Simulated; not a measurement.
# LiPtF3 (built on the sites of a database entry of KPdF3): a soft mode frozen in

Which phase does LiPtF3 (built on the sites of a database entry of KPdF3) fall into along its unstable mode, and how much energy does it gain?

Program: an electronic-structure code. Level of theory: DFT LDA, scalar-relativistic, plane waves, PAW. Results are calculated unless marked as measured.

The structure was built from a prototype and need not be the compound's stable phase.

### 1. The structure

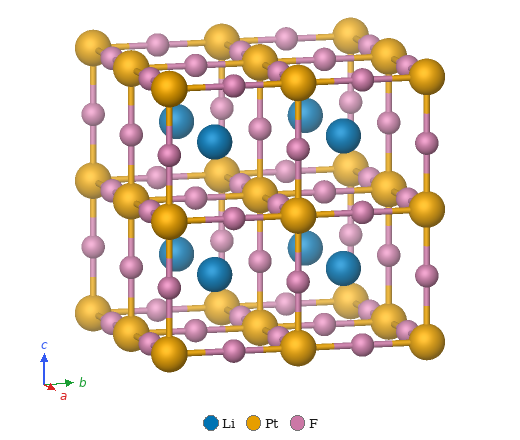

Start, viewed slightly off an axis; lithium blue, platinum orange, fluorine pink. 2×2×2 cells are drawn. Some periodic images of atoms are drawn too.

### 2. Phonons on a q mesh

The cell comes from relaxations at this level that are not shown. Stability and thermal properties need the whole zone. Linear response on a 4×4×4 q mesh gives force constants as far as a supercell of that size would.

input.yaml reads:

```yaml
crystal:
  lattice:
    - [4.2088759491, 0.0, 0.0]
    - [0.0, 4.2088759491, 0.0]
    - [0.0, 0.0, 4.2088759491]
  atoms:
    - { symbol: Li, position: [0.5, 0.5, 0.5] }
    - { symbol: Pt, position: [0.0, 0.0, 0.0] }
    - { symbol: F, position: [0.0, 0.5, 0.0] }
    - { symbol: F, position: [0.0, 0.0, 0.5] }
    - { symbol: F, position: [0.5, 0.0, 0.0] }
kpoints:
  mp_grid: { grid: [8, 8, 8] }
hamiltonian:
  xc: lda
scf:
  occupations: { method: methfessel_paxton, width: 0.2 }
output:
  eigenvalues: true
phonons:
  method: dfpt
  qmesh: [4, 4, 4]
  temperatures: { t_max: 1000, t_step: 50 }
  qpath:
    path:
      - [[0.0, 0.0, 0.0], [0.0, 0.5, 0.0], [0.5, 0.5, 0.0], [0.0, 0.0, 0.0], [0.5, 0.5, 0.5], [0.0, 0.5, 0.0]]
      - [[0.5, 0.5, 0.5], [0.5, 0.5, 0.0]]
    npoints: 10
```

On the command line:

```console
> dft run input.yaml --threads 8 --pin off --max-ram 14336MiB --backend cpu --events-out ev --progress --plain --runs-dir out
```

Numbers of over 12 decimals in the logs are rounded to 6 here.

The program printed:

```text
Engine: dft, aarch64-unknown-linux-gnu
Pseudopotentials: kind: paw
Pseudopotential: Li, paw, valence charge 3, recommended cutoff 420 eV (normal), Li.paw
Pseudopotential: Pt, paw, valence charge 18, recommended cutoff 420 eV (normal), Pt.paw
Pseudopotential: F, paw, valence charge 7, recommended cutoff 420 eV (normal), F.paw
Functional definition: SPW92
  exchange = slater_x
  correlation = pw_c
Crystal: 5 atoms, lattice volume = 74.559 Å³
Basis set: ecut = 420 eV, 1419 PW (Γ), exchange–correlation on 60×60×60 points (8 copies of the dense FFT grid, shifted against one another)
Bands: 26, of which v1, the nominal top of the filled ones, is band 21 counted from 1 (20 counted from 0)
Symmetry: 48 space group operations
k-points: 35 of 512
Non-local potential: Li, projectors of the file, l = 0: 3, l = 1: 2, l = 2: 1
Non-local potential: Pt, projectors of the file, l = 0: 3, l = 1: 2, l = 2: 2, l = 3: 1
Non-local potential: F, projectors of the file, l = 0: 2, l = 1: 2, l = 2: 1
PAW form: soft (Blöchl's): semilocal exchange-correlation on the pseudo side does not see the compensation charge
PAW frozen core: Pt, regenerated for the run's functional, and the local potential with it (the file was generated under x = pbe(κ = 0.804, μ = 0.219515), c = pbe(β = 0.066725))
PAW frozen core: F, regenerated for the run's functional, and the local potential with it (the file was generated under x = pbe(κ = 0.804, μ = 0.219515), c = pbe(β = 0.066725))
PAW one-centre angular grid: Li, 110 points (default); XC on 64 Gauss nodes
PAW one-centre angular grid: Pt, 590 points (default); XC on 64 Gauss nodes
PAW one-centre angular grid: F, 110 points (default); XC on 64 Gauss nodes
Initial density: superposition of atomic densities (neutral atoms: chi_scale 0, normalization atom), corrected by the library's trained network
Initial wavefunctions: pseudopotential atomic-orbital guess
Functional: x = slater, c = lda
SCF iter   1: F=—  HF=-14825.586362 eV  |F-HF|=—  |Δ(HF+E_count)|=         —  Δρ=1.60e-2  dr2=1.33e-1  ethr=1.77e-3  ⟨swp⟩=5.1  Hψ=3408  notcnv=0
preconditioner: auto → none  [metal: Δε(μ)=0.050 eV  Ē_g=12.369 eV  σ=0.200 eV  W_gap=0.20  n_scr=18 (ndim 8)  ℏωp=24.3 eV  f_vac=0.284  D(μ)=0.78/eV (n_scr^D=0)  sad-step TF]
SCF iter   2: F=—  HF=-14825.549202 eV  |F-HF|=—  |Δ(HF+E_count)|=   3.72e-2  S|Δr|=    0.00e0  Δρ=3.99e-3  dr2=9.95e-3  ethr=3.17e-4  ⟨swp⟩=2.4  Hψ=1652  notcnv=0  defer=7
SCF iter   3: F=—  HF=-14825.547300 eV  |F-HF|=—  |Δ(HF+E_count)|=   1.90e-3  S|Δr|=    0.00e0  Δρ=2.49e-3  dr2=4.83e-3  ethr=2.37e-5  ⟨swp⟩=2.1  Hψ=1367  notcnv=0  defer=8
SCF iter   4: F=—  HF=-14825.546197 eV  |F-HF|=—  |Δ(HF+E_count)|=   1.10e-3  S|Δr|=    0.00e0  Δρ=1.06e-3  dr2=4.05e-4  ethr=1.15e-5  ⟨swp⟩=2.0  Hψ=1349  notcnv=0  defer=8
SCF iter   5: F=—  HF=-14825.546105 eV  |F-HF|=—  |Δ(HF+E_count)|=   9.20e-5  S|Δr|=    0.00e0  Δρ=1.96e-4  dr2=1.31e-5  ethr=9.65e-7  ⟨swp⟩=2.7  Hψ=1588  notcnv=0  defer=8
SCF iter   6: F=—  HF=-14825.546109 eV  |F-HF|=—  |Δ(HF+E_count)|=   3.75e-6  S|Δr|=    0.00e0  Δρ=1.61e-5  dr2=8.32e-8  ethr=3.12e-8  ⟨swp⟩=2.5  Hψ=1479  notcnv=0  defer=8
SCF iter   7: F=—  HF=-14825.546108 eV  |F-HF|=—  |Δ(HF+E_count)|=   1.25e-7  S|Δr|=    0.00e0  Δρ=1.18e-6  dr2=6.17e-10  ethr=1.98e-10  ⟨swp⟩=2.0  Hψ=1632  notcnv=0  defer=7
SCF iter   8: F=—  HF=-14825.546108 eV  |F-HF|=—  |Δ(HF+E_count)|=  5.78e-10  S|Δr|=    0.00e0  Δρ=1.64e-7  dr2=1.17e-11  ethr=1.47e-12  ⟨swp⟩=2.0  Hψ=1481  notcnv=0  defer=7
SCF iter   9: F=-14825.546108 eV  HF=-14825.546108 eV  |F-HF|=7.28e-12  |Δ(HF+E_count)|=  7.28e-12  S|Δr|=    0.00e0  Δρ=2.21e-8  dr2=1.98e-13  ethr=1.00e-12  ⟨swp⟩=6.3  Hψ=3486  notcnv=0
SCF 1 converged in 9 iterations: F = -14825.546108 eV  dr2 = 1.98e-13
  greatest PAW one-centre occupation: 1.000 electrons in one spin orbital (limit 2), on the Pt atom at site 1 (counted from 0), in its partial waves of l = 0
Initial density: read from a saved state, or passed on in memory by an earlier SCF of this step, an earlier step, the calling program or the single point that the run made first
iter 1 solved again at ethr=1.86e-7 eV; its pass at ethr=3.10e-3 eV (dr2=7.83e-5 eV) is discarded
SCF iter   1: F=—  HF=-14825.546115 eV  |F-HF|=—  |Δ(HF+E_count)|=         —  Δρ=6.54e-7  dr2=1.98e-10  ethr=1.86e-7  ⟨swp⟩=3.0  Hψ=5666  notcnv=0
eigensolver tolerance schedule: the retry pair's looser diagonalisation over-reported the residual by 395017.22 of it (diagonalisation noise at an unbounded share of the residual, at the tolerance the schedule requests for it); recorded, not acted on — ethr = c·dr2/N_el stays at c = 1.0e-1
preconditioner: auto → none  [metal: Δε(μ)=0.050 eV  Ē_g=12.517 eV  σ=0.200 eV  W_gap=0.21  n_scr=18 (ndim 8)  ℏωp=24.3 eV  f_vac=0.275  D(μ)=0.74/eV (n_scr^D=0)]
SCF iter   2: F=—  HF=-14825.546108 eV  |F-HF|=—  |Δ(HF+E_count)|=   6.76e-6  S|Δr|=    0.00e0  Δρ=6.92e-7  dr2=2.42e-10  ethr=1.00e-12  ⟨swp⟩=3.1  Hψ=2237  notcnv=0
SCF iter   3: F=—  HF=-14825.546108 eV  |F-HF|=—  |Δ(HF+E_count)|=  6.91e-11  S|Δr|=    0.00e0  Δρ=2.81e-7  dr2=3.91e-11  ethr=1.00e-12  ⟨swp⟩=1.9  Hψ=1233  notcnv=0
SCF iter   4: F=—  HF=-14825.546108 eV  |F-HF|=—  |Δ(HF+E_count)|=  1.09e-11  S|Δr|=    0.00e0  Δρ=1.99e-7  dr2=1.86e-11  ethr=1.00e-12  ⟨swp⟩=1.0  Hψ=910  notcnv=0
SCF iter   5: F=—  HF=-14825.546108 eV  |F-HF|=—  |Δ(HF+E_count)|=    0.00e0  S|Δr|=    0.00e0  Δρ=1.54e-7  dr2=1.11e-11  ethr=1.00e-12  ⟨swp⟩=2.0  Hψ=1502  notcnv=0
SCF iter   6: F=-14825.546108 eV  HF=-14825.546108 eV  |F-HF|=3.64e-12  |Δ(HF+E_count)|=  7.28e-12  S|Δr|=    0.00e0  Δρ=5.07e-8  dr2=1.17e-12  ethr=1.00e-12  ⟨swp⟩=2.0  Hψ=1787  notcnv=0
SCF 2 converged in 6 iterations: F = -14825.546108 eV  dr2 = 1.17e-12
phonons: the bands overlap, so this run is a metal and interpolates without the dipole-dipole term. If the crystal is really an insulator or semiconductor, its LO-TO splitting is missing
NSCF: frozen V_eff on 35 k-points
NSCF: frozen V_eff on 125 k-points
DFPT response loops at q = (0, 0, 0) (fractional): preconditioner auto → none (partly filled bands, converged f_vac=0.275); β = 0.50; Broyden in place of MSR1
NSCF: frozen V_eff on 400 k-points
DFPT response loops at q = (0, 0, 0.25) (fractional): mixed as the last ones told, above
NSCF: frozen V_eff on 250 k-points
DFPT response loops at q = (0, 0, -0.5) (fractional): mixed as the last ones told, above
NSCF: frozen V_eff on 640 k-points
DFPT response loops at q = (0, 0.25, 0.25) (fractional): mixed as the last ones told, above
NSCF: frozen V_eff on 400 k-points
DFPT response loops at q = (0, 0.25, -0.5) (fractional): mixed as the last ones told, above
NSCF: frozen V_eff on 250 k-points
DFPT response loops at q = (0, -0.5, -0.5) (fractional): mixed as the last ones told, above
NSCF: frozen V_eff on 1024 k-points
DFPT response loops at q = (0.25, 0.25, 0.25) (fractional): mixed as the last ones told, above
NSCF: frozen V_eff on 640 k-points
DFPT response loops at q = (0.25, 0.25, -0.5) (fractional): mixed as the last ones told, above
NSCF: frozen V_eff on 400 k-points
DFPT response loops at q = (0.25, -0.5, -0.5) (fractional): mixed as the last ones told, above
NSCF: frozen V_eff on 250 k-points
DFPT response loops at q = (-0.5, -0.5, -0.5) (fractional): mixed as the last ones told, above
SCF converged after 9 iterations
Stability not checked: this state was not tested for a lower state beside it, because cold or Methfessel-Paxton smearing, or corrected tetrahedra, fill the levels in a way that the test cannot read (fill_not_monotonic; see scf.lower_state_search)
Free energy (F): -14825.546108 eV
Harris-Foulkes:  -14825.546108 eV  (|F-HF|=7.28e-12)
Internal energy: -14825.547969 eV  (E = F + TS)
E sigma→0 (E₀):  -14825.546574 eV
Entropy (-TS):   0.001861 eV (0.372 meV/atom)
Fermi energy:    6.382456 eV
--- Per-component energies (eV) ---
  E_band       = -613.805985
  E_kinetic    = 1272.099590
  E_local      = -5277.141089  (includes V_loc(G=0)·N_el)
  E_nonlocal   = 405.061196
  E_hartree    = 2053.278229
  E_xc         = -500.831064
  E_vxc        = -614.060371  (∫ρ·V_xc dr)
  E_paw        = -9758.375330  (= ΣΔE_a)
  E_vpaw       = -506.327930  (= ΣTr[D̂ρ^β])
  E_aug_tail   = 0.006159  (compensation charges beyond the density's cutoff)
  E_ewald      = -3020.449283
  E_core_change = 0.803625  (= ΣΔE_core)
  E_smearing   = 0.001861  (= −TS)
  E_closure    = 0.000000  (closes the sum)
  Σ components = -14825.546108   (vs F -14825.546108, Δ=0.00e0)
--- Band table (eV; the first three rows and the last of 35) ---
  k-point 0: bands = [... 17 lower, 3.7755, 3.7755, 3.7755, 4.8811, 4.8811, 6.1481, 11.4932, 13.2093, ... 1 higher]
  k-point 1: bands = [... 17 lower, 3.7787, 3.9538, 3.9538, 4.8830, 5.2248, 6.4201, 11.4871, 12.6457, ... 1 higher]
  k-point 2: bands = [... 17 lower, 3.7866, 4.3439, 4.3439, 4.8874, 5.6857, 7.2690, 11.0356, 12.4420, ... 1 higher]
  k-point 34: bands = [... 17 lower, 5.4606, 5.4606, 5.4606, 8.4248, 8.4248, 10.6100, 11.9914, 11.9914, ... 1 higher]
--- Phonons (Γ-DFPT): 4 representative perturbations + reference (Σ response iterations 13) ---
  ASR residual: 1.809e-5 → 0.000e0 eV/Å²; symmetrization residual: 1.114e-6 eV/Å²
  ASR residual per site (eV/Å²): 6.81e-8 1.81e-5 1.69e-5 1.69e-5 1.69e-5
  Γ frequencies (cm⁻¹): -219.85 -219.85 -219.85 0.00 0.00 0.00 77.88 77.88 77.88 139.39 139.39 139.39 509.88 509.88 509.88
--- Phonons (arbitrary-q DFPT): 10 irreducible q on the 4×4×4 mesh ---
  q = [0.0000, 0.0000, 0.0000] (star 1, of the zone-centre solve; hermiticity 1.12e-7, symmetrization 7.46e-13): -219.85 -219.85 -219.85 -0.00 -0.00 0.00 77.88 77.88 77.88 139.39 139.39 139.39 509.88 509.88 509.88
  q = [0.0000, 0.0000, 0.2500] (star 6, 9 solved perturbations in 1560 linear systems a pass and spin channel, the states on 200 of 512 k-point pairs; hermiticity 1.68e-7, symmetrization 1.49e-13): -215.81 -215.81 -161.23 -32.96 -32.96 47.30 47.30 81.93 83.06 120.69 120.69 157.81 395.26 509.67 509.67
  q = [0.0000, 0.0000, -0.5000] (star 3, 9 solved perturbations in 975 linear systems a pass and spin channel, the states on 125 of 512 k-point pairs; hermiticity 2.22e-7, symmetrization 3.30e-13): -213.06 -213.06 -77.42 -77.42 -18.66 -18.66 18.55 82.71 90.08 98.24 98.24 202.36 232.45 509.30 509.30
  q = [0.0000, 0.2500, 0.2500] (star 12, 9 solved perturbations in 2460 linear systems a pass and spin channel, the states on 320 of 512 k-point pairs; hermiticity 1.43e-7, symmetrization 4.10e-14): -210.69 -204.33 -159.46 -61.11 -49.14 -45.76 47.95 71.07 86.78 99.85 158.49 163.83 350.61 424.26 509.49
  q = [0.0000, 0.2500, -0.5000] (star 12, 15 solved perturbations on 200 of 512 k-point pairs; hermiticity 2.04e-7, symmetrization 6.35e-13): -205.96 -199.66 -153.92 -103.61 -96.04 -67.16 46.87 65.67 76.98 112.22 169.02 206.05 211.40 401.06 509.14
  q = [0.0000, -0.5000, -0.5000] (star 3, 9 solved perturbations in 975 linear systems a pass and spin channel, the states on 125 of 512 k-point pairs; hermiticity 2.30e-7, symmetrization 3.39e-14): -196.73 -186.72 -186.72 -134.19 -114.91 -114.91 -46.99 58.96 123.62 123.62 175.41 212.42 212.42 282.65 508.76
  q = [0.2500, 0.2500, 0.2500] (star 8, 4 solved perturbations in 1376 linear systems a pass and spin channel, the states on 512 of 512 k-point pairs; hermiticity 1.17e-7, symmetrization 3.65e-13): -210.84 -210.84 -160.01 -72.76 -72.76 -65.25 21.17 79.91 79.91 148.07 148.07 166.28 350.53 350.53 447.06
  q = [0.2500, 0.2500, -0.5000] (star 12, 9 solved perturbations in 2460 linear systems a pass and spin channel, the states on 320 of 512 k-point pairs; hermiticity 1.47e-7, symmetrization 2.83e-13): -217.80 -194.71 -187.23 -117.21 -104.86 -76.99 71.14 87.13 109.20 116.59 164.86 201.43 202.76 343.78 437.45
  q = [0.2500, -0.5000, -0.5000] (star 6, 9 solved perturbations in 1560 linear systems a pass and spin channel, the states on 200 of 512 k-point pairs; hermiticity 1.70e-7, symmetrization 1.60e-13): -214.32 -208.76 -208.76 -134.43 -114.22 -114.22 92.46 99.89 126.46 126.46 160.79 199.57 199.57 234.77 417.97
  q = [-0.5000, -0.5000, -0.5000] (star 1, 4 solved perturbations in 350 linear systems a pass and spin channel, the states on 125 of 512 k-point pairs; hermiticity 1.12e-8, symmetrization 4.60e-13): -225.36 -225.36 -225.36 -134.68 -134.68 -134.68 140.51 140.51 140.51 163.83 163.83 179.39 179.39 179.39 365.70
  sum rule: each row above includes the acoustic sum rule's correction from the zone centre's row sums; it moved no ω² by more than (0.49 cm⁻¹)²
  mesh force constants: q→R imaginary residual 3.25e-19; ASR residual 1.809e-5 → 0.000e0 eV/Å²; symmetrization residual 1.066e-14 eV/Å²
  interpolated dispersion: 62 rows × 15 modes
  density of states and harmonic sums: on the 16×16×16 q-mesh, interpolated from the force constants of a 4×4×4 supercell (no non-analytic term)
  largest difference from the sums on the solved wave vectors: F 3.49e-2 eV, S 4.46e-5 and C_V 9.70e-6 eV/K
  zero-point energy: 0.112999 eV/cell   skipped modes (ω ≤ 0): 959, of them read as no rigid motion or as one in doubt: 956 (5.840e0 modes/cell left out, lowest -225.36 cm⁻¹)   left out of the sums: 3.89e-1 of the cell's modes: C_V's classical limit lies that fraction below 3 k_B per atom; for a crystal, a wire or a layer, F and S can be off by more, and a phonons.interpolated_qmesh denser along its periods is the remedy for the sampling
```

It took 11 min on 8 threads of Arm Neoverse N1, shared host; peak memory 2.3 GiB.

Reading the cycles: dr2 is the Hartree energy of the density residual (eV), the measure of convergence; HF is the Harris–Foulkes estimate of the energy, which meets the free energy F at convergence.

This step gave:

```
volume per atom                                         : 14.91 Å³
gap on the k-mesh                                       : 0 eV
sum-rule residual before enforcement                    : 1.81e-5 eV/Å²
lowest frequency on the path                            : -225.4 cm⁻¹
point group                                             : m-3m
highest frequency on the path or at a solved wavevector : 509.9 cm⁻¹
highest optical mode at the zone centre (no LO-TO term) : 509.9 cm⁻¹
lowest optical zone-centre mode                         : -219.8 cm⁻¹
lowest mode on the q mesh (acoustic modes at Γ apart)   : -225.4 cm⁻¹
```

Frequencies (cm⁻¹) solved at each irreducible wavevector; negative means imaginary. Frequencies by wavevector, by row:

```csv
q in reciprocal lattice units,star,mode 1,mode 2,mode 3,mode 4,mode 13,mode 14,mode 15
0 0 0,1,-219.8,-219.8,-219.8,0,509.9,509.9,509.9
0 0 0.25,6,-215.8,-215.8,-161.2,-33,395.3,509.7,509.7
0 0 -0.5,3,-213.1,-213.1,-77.4,-77.4,232.4,509.3,509.3
0 0.25 0.25,12,-210.7,-204.3,-159.5,-61.1,350.6,424.3,509.5
0 0.25 -0.5,12,-206,-199.7,-153.9,-103.6,211.4,401.1,509.1
0 -0.5 -0.5,3,-196.7,-186.7,-186.7,-134.2,212.4,282.6,508.8
0.25 0.25 0.25,8,-210.8,-210.8,-160,-72.8,350.5,350.5,447.1
0.25 0.25 -0.5,12,-217.8,-194.7,-187.2,-117.2,202.8,343.8,437.4
0.25 -0.5 -0.5,6,-214.3,-208.8,-208.8,-134.4,199.6,234.8,418
-0.5 -0.5 -0.5,1,-225.4,-225.4,-225.4,-134.7,179.4,179.4,365.7
```

Interpolated from a 4×4×4 q mesh. Phonon branches along the path, in cm⁻¹:

```csv
point,branch 1,branch 2,branch 3,branch 4,branch 12,branch 13,branch 14,branch 15
Γ,-220,-220,-220,0,139,510,510,510
X,-213,-213,-77,-77,202,232,509,509
M,-197,-187,-187,-134,212,212,283,509
Γ,-220,-220,-220,0,139,510,510,510
R,-225,-225,-225,-135,179,179,179,366
X,-213,-213,-77,-77,202,232,509,509
jump to R,-225,-225,-225,-135,179,179,179,366
M,-197,-187,-187,-134,212,212,283,509
```

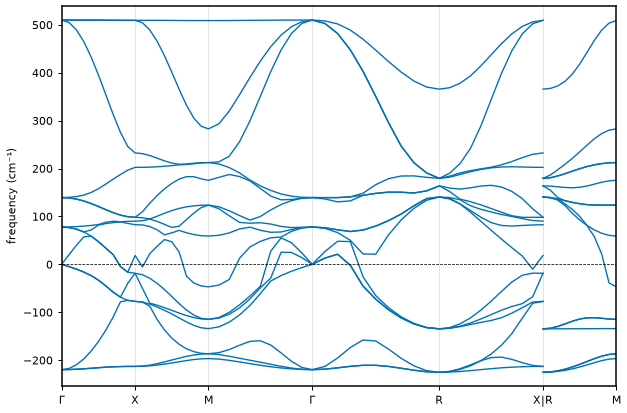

Phonon branches along the path.

Symmetry leaves 10 wavevectors to solve. The lowest mode among them, the acoustic zeros apart, lies at q = (-0.5, -0.5, -0.5) and is imaginary, 225.4i cm⁻¹, so the energy falls along it.

### 3. The mode frozen in, largest atomic shift 0 Å

The mode followed lies at Γ with frequency 219.9i cm⁻¹ and is 3-fold degenerate, one of the unstable modes though not the softest. At small amplitude the distorted cell has space group no. 99 by a symmetry search on the positions. The undistorted cell that holds it gives the zero of energy on the same k mesh.

input.yaml, the sections that differ from step 2:

```yaml
output:
  forces: true
  stress: true
  eigenvalues: true
# crystal, kpoints, hamiltonian, scf: as in step 2
# phonons: removed
```

The program printed:

```text
[...]
Crystal: 5 atoms, lattice volume = 74.559 Å³
Basis set: ecut = 420 eV, 1419 PW (Γ)
Bands: 26, of which v1, the nominal top of the filled ones, is band 21 counted from 1 (20 counted from 0)
Symmetry: 48 space group operations
[...]
k-points: 35 of 512
[...]
k-point 0: bands = [... 17 lower, 3.7755, 3.7755, 3.7755, 4.8811, 4.8811, 6.1481, 11.4933, 13.2093, ... 1 higher]
  k-point 1: bands = [... 17 lower, 3.7787, 3.9538, 3.9538, 4.8830, 5.2248, 6.4201, 11.4871, 12.6458, ... 1 higher]
  k-point 2: bands = [... 17 lower, 3.7866, 4.3439, 4.3439, 4.8874, 5.6857, 7.2690, 11.0356, 12.4420, ... 1 higher]
  k-point 34: bands = [... 17 lower, 5.4606, 5.4606, 5.4606, 8.4248, 8.4248, 10.6100, 11.9915, 11.9915, ... 1 higher]
[key lines of the parts left out:]
SCF converged after 7 iterations
Free energy (F): -14825.546105 eV
Fermi energy:    6.382462 eV
P = ⅓ Tr σ = -0.0033 GPa (-0.033 kbar)
```

Run time: 1.2 s. Hardware: 8 threads; peak memory 0.42 GiB.

Numbers from this step:

| Quantity | Value |
| --- | --- |
| pressure | -0.003253 GPa |
| energy from the undistorted cell | 0 meV/atom |

The run ends at a pressure of 0.00 GPa.

### 4. The mode frozen in, largest atomic shift 0.6 Å

The atoms are moved along the unstable eigenvector, the largest shift by 0.6 Å, with the cell fixed.

input.yaml, the sections that differ from step 3:

```yaml
crystal:
  lattice:
    - [4.2088759491, 0.0, 0.0]
    - [0.0, 4.2088759491, 0.0]
    - [0.0, 0.0, 4.2088759491]
  atoms:
    - { symbol: Li, position: [0.5, 0.3574441235, 0.5] }
    - { symbol: Pt, position: [0.0, 0.0001250889, 0.0] }
    - { symbol: F, position: [0.0, 0.5001630546, 0.0] }
    - { symbol: F, position: [0.0, 0.0253136316, 0.5] }
    - { symbol: F, position: [0.5, 0.0253136316, 0.0] }
# kpoints, hamiltonian, scf, output: as in step 3
```

The program printed:

```text
[...]
Crystal: 5 atoms, lattice volume = 74.559 Å³
Basis set: ecut = 420 eV, 1419 PW (Γ)
Bands: 26, of which v1, the nominal top of the filled ones, is band 21 counted from 1 (20 counted from 0)
Symmetry: 8 space group operations
[...]
k-points: 75 of 512 (time reversal used)
[...]
k-point 0: bands = [... 17 lower, 3.6422, 3.7349, 3.7349, 4.7898, 4.8113, 6.2028, 11.3092, 13.2931, ... 1 higher]
  k-point 1: bands = [... 17 lower, 3.7360, 3.8143, 3.8629, 4.8075, 5.1492, 6.4652, 11.3423, 12.8109, ... 1 higher]
  k-point 2: bands = [... 17 lower, 3.7454, 4.1889, 4.2060, 4.8125, 5.6157, 7.2923, 11.0900, 12.5066, ... 1 higher]
  k-point 74: bands = [... 17 lower, 5.2793, 5.3447, 5.3447, 8.2110, 8.3006, 10.4159, 12.1381, 12.1381, ... 1 higher]
[key lines of the parts left out:]
SCF converged after 7 iterations
Free energy (F): -14825.772748 eV
Fermi energy:    6.298234 eV
P = ⅓ Tr σ = 0.1877 GPa (1.877 kbar)
```

The job ended after 3.8 s (8 threads; peak memory 0.54 GiB).

This step gave:

```
pressure                         : 0.1877 GPa
energy from the undistorted cell : -45.35 meV/atom
```

The energy, extrapolated to zero smearing, is -45.35 meV/atom against the undistorted cell.

The run ends at a pressure of 0.19 GPa, with forces up to 0.56 eV/Å.

(Part 1 of 3 ends here.)

[Logs are printed without paths, hosts, clocks, repeated set-up lines and the standing remarks that a program may print on its own settings, such as how far it seeks lower states.]

[Hosts, paths, dates, database ids (printed as entryN), source tags and the programs' standing remarks are cut or masked in the printed files.]
